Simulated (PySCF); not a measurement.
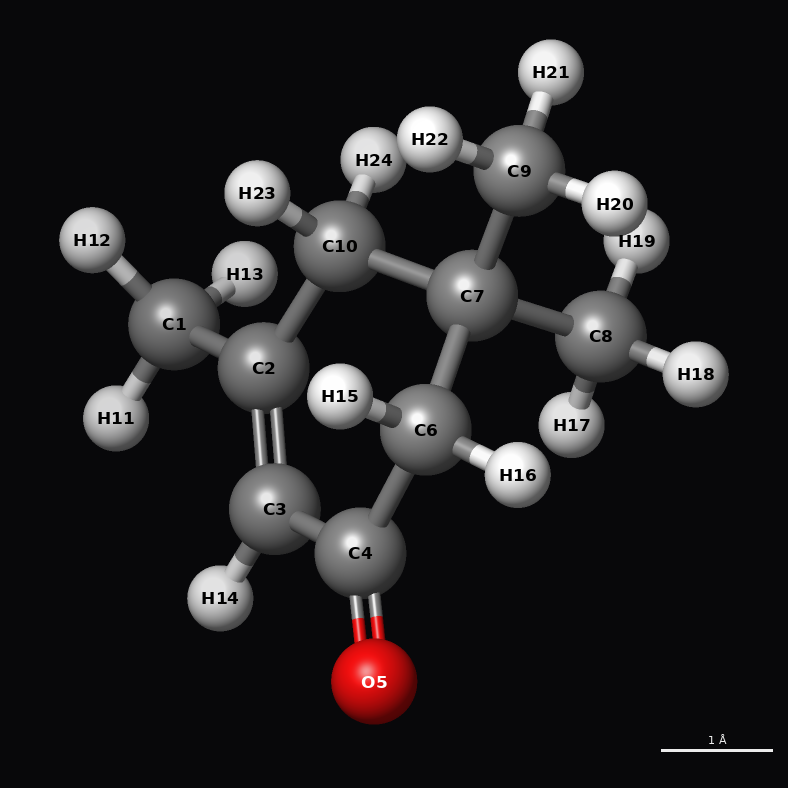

The atoms are numbered. The computed structure is the end point of a PBE0-D3(BJ)/def2-SVP optimisation. No frequency run is at hand to confirm it as a minimum.

Give these bond angles: C1–C2–C10, C2–C1–H12, C4–C3–H14, C4–C6–C7, C4–C6–H16, C6–C7–C8, C6–C7–C10, C7–C8–H17, C7–C8–H18, C7–C9–H20, C7–C10–H23, C8–C7–C10.

```csv
angle,degrees
C1–C2–C10,116.6
C2–C1–H12,110.5
C4–C3–H14,115.8
C4–C6–C7,113.8
C4–C6–H16,108.1
C6–C7–C8,109.9
C6–C7–C10,108.1
C7–C8–H17,111.9
C7–C8–H18,110.6
C7–C9–H20,110.9
C7–C10–H23,109.4
C8–C7–C10,110.1
```

The PBE0-D3(BJ)/def2-SVP geometry optimisation behind this (24 atoms in its input) took 2.1 min of wall time on one thread of Arm Neoverse V1, with a peak memory of 0.91 GiB. The host was shared with other jobs, which can slow a run.
